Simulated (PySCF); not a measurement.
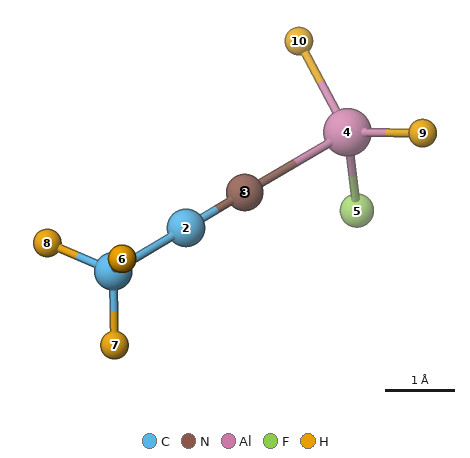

*The structure (ball-and-stick view, seen at a tilt; atoms are numbered from 1 in the order of the input). Sticks mark near contacts.*

Bond lengths as drawn: Al–F 1.66 Å, Al–H 1.54 Å, Al–N 2.01 Å, C–C 1.42 Å, C–H 1.09 Å and C–N 1.14 Å.

# Run report: C2H5AlFN, NMR shielding calculation

- system: C2H5AlFN
- method: GIAO KT3/pcSseg-1 NMR shielding, non-relativistic, gas phase (PySCF 2.14.0)

The geometry comes from this level: GFN2-xTB. Figures and captions count atoms from 1; the log counts them from 0 in places.

### Output
```
coarse grid: 9048 points
cycle   1  E = -481.3849458446  dE =  3.506e-01  |g| = 8.964e-01  |ddm| = 2.791e+00
cycle   2  E = -480.2114654302  dE =  1.173e+00  |g| = 2.594e+00  |ddm| = 2.917e+00
cycle   3  E = -481.5204675982  dE = -1.309e+00  |g| = 2.077e-01  |ddm| = 2.581e+00
cycle   4  E = -481.5295938381  dE = -9.126e-03  |g| = 1.368e-01  |ddm| = 3.068e-01
cycle   5  E = -481.5324031617  dE = -2.809e-03  |g| = 7.473e-02  |ddm| = 1.050e-01
cycle   6  E = -481.5335305804  dE = -1.127e-03  |g| = 2.566e-02  |ddm| = 4.974e-02
cycle   7  E = -481.5336650321  dE = -1.345e-04  |g| = 4.458e-03  |ddm| = 1.994e-02
cycle   8  E = -481.5336694792  dE = -4.447e-06  |g| = 1.114e-03  |ddm| = 4.094e-03
final grid: 83768 points
cycle   9  E = -481.5819804194  dE = -1.500e-04  |g| = 2.655e-02  |ddm| = 4.563e-02
cycle  10  E = -481.5817342604  dE =  2.462e-04  |g| = 4.703e-02  |ddm| = 4.609e-02
cycle  11  E = -481.5820677631  dE = -3.335e-04  |g| = 6.539e-03  |ddm| = 3.288e-02
cycle  12  E = -481.5820722810  dE = -4.518e-06  |g| = 4.481e-03  |ddm| = 5.724e-03
cycle  13  E = -481.5820765515  dE = -4.271e-06  |g| = 2.031e-04  |ddm| = 2.429e-03
cycle  14  E = -481.5820765604  dE = -8.929e-09  |g| = 6.686e-05  |ddm| = 2.329e-04
cycle  15  E = -481.5820765615  dE = -1.127e-09  |g| = 9.269e-06  |ddm| = 6.503e-05
cycle  16  E = -481.5820765616  dE = -2.638e-11  |g| = 2.093e-06  |ddm| = 1.495e-05
```

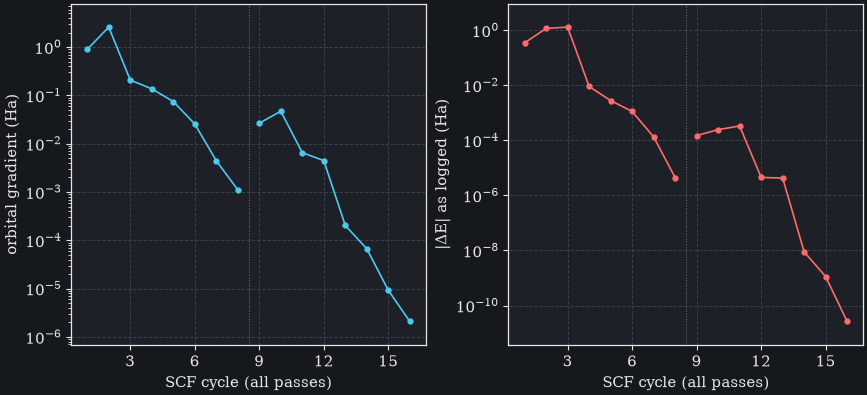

*Convergence of the self-consistent field: orbital gradient and size of the energy change against the SCF cycle. The dotted line marks the change from a coarse to the final integration grid.*

The first 8 cycles use a coarse grid, the final grid takes over at cycle 9, and the field converges after 16 cycles in all.

```
converged SCF energy = -481.5820765616

GIAO shielding tensors (ppm)
atom      isotropic    diamagn.    paramagn.     s11        s22        s33       span
  0 C      183.425     249.826     -66.401    175.127    175.806    199.343     24.216
  1 C       70.514     268.686    -198.172    -26.301    -23.764    261.608    287.909
  2 N       40.959     335.898    -294.939    -98.917    -97.353    319.147    418.064
  3 Al     463.530     796.321    -332.790    392.658    481.138    516.795    124.137
  4 F      368.304     470.910    -102.606    306.457    392.887    405.569     99.112
  5 H       29.339      27.333       2.006     24.728     27.264     36.026     11.298
  6 H       29.282      27.357       1.925     24.680     27.298     35.868     11.189
  7 H       29.339      27.339       2.000     24.712     27.253     36.052     11.340
  8 H       28.008      30.127      -2.119     25.084     26.104     32.836      7.752
  9 H       28.006      30.126      -2.120     25.081     26.111     32.826      7.745
```

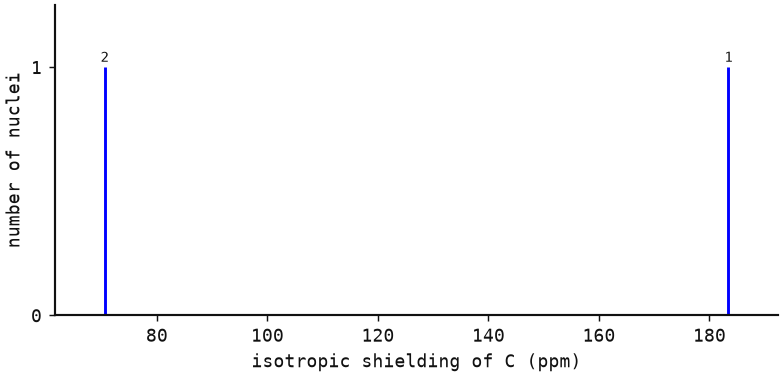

*Isotropic shieldings of the carbon nuclei in this fixed geometry, labelled by atom number; shielding grows to the right, so chemical shift grows to the left.*

The least shielded is C2 (70.5 ppm), the most shielded C1 (183.4 ppm).

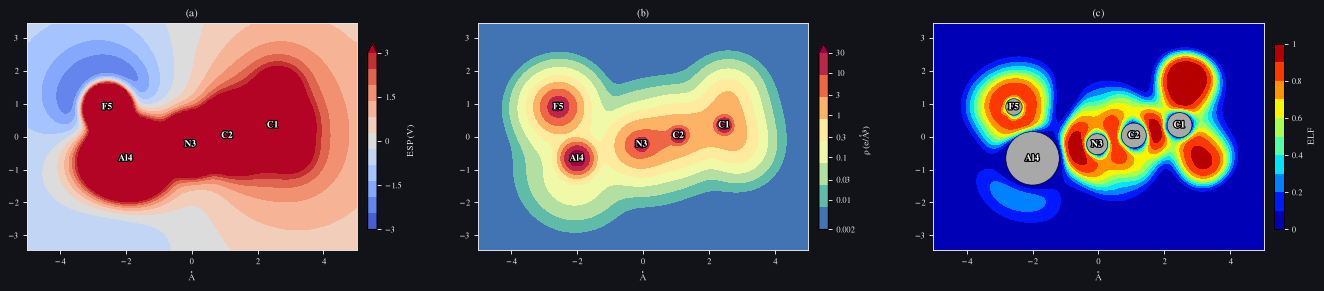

*(a) molecular electrostatic potential; (b) total electron density; (c) electron localisation function on the plane of atoms N3, Al4 and F5. Grey discs, where drawn, cover atomic cores.*

The section cuts through C, N, Al and F sites. C–N (1.14 Å): ρ at the midpoint is about 3.5 e/Å³; the ELF peaks at about 0.90 between the atoms; a double or triple bond. Al–F (1.66 Å): ρ at the midpoint is about 0.81 e/Å³; the ELF peaks at about 0.85 in the valence shell of F, 0.5 Å from its nucleus, and is about 0.30 at the midpoint.

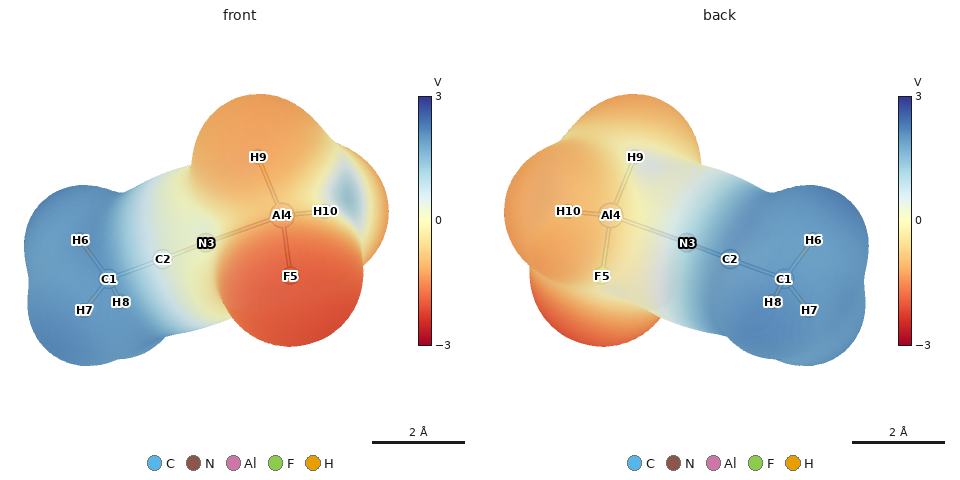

*The electrostatic potential painted on the density surface at 0.002 e/bohr³, seen at a tilt and from behind; red is negative and blue positive.*

Its dipole moment is 8.46 D.

This output came from the following input.

### The input
```
{"job": {"kind": "nmr", "xc": "KT3", "basis": "pcSseg-1", "pop": false}, "charge": 0, "multiplicity": 1}
C     -2.183634     0.073061    -0.154191
C     -0.764681     0.037338    -0.062530
N      0.377458     0.020066     0.008793
Al     2.380185    -0.046337     0.147434
F      2.500527    -1.526301     0.888781
H     -2.528614     1.099916    -0.031686
H     -2.615177    -0.551557     0.628011
H     -2.495964    -0.300428    -1.129521
H      2.608756     1.193892     1.038124
H      2.730027     0.005005    -1.355742
```

The first line tells a small driver script what to run in PySCF; the rest is the geometry in Å.

Launch command:
```bash
OMP_NUM_THREADS=1 python <driver script> task.json out
```

### Summary

| quantity | value |
| --- | --- |
| outcome | converged |
| total energy | −481.582077 hartree |
| HOMO | −6.06 eV |
| LUMO | −1.99 eV |
| dipole moment | 8.46 D |
| isotropic shielding, C | 70.5 to 183.4 ppm |
| isotropic shielding, N | 41.0 ppm |
| isotropic shielding, Al | 463.5 ppm |
| isotropic shielding, F | 368.3 ppm |
| isotropic shielding, H | 28.0 to 29.3 ppm |
| hardware | 1 CPU thread, shared host |
| wall time | 14 s |
| peak memory | 0.43 GiB |

Settings chosen away from the usual ones: KT3/pcSseg-1.

Hardware used: one thread of Arm Neoverse V1. The machine was shared with other jobs.
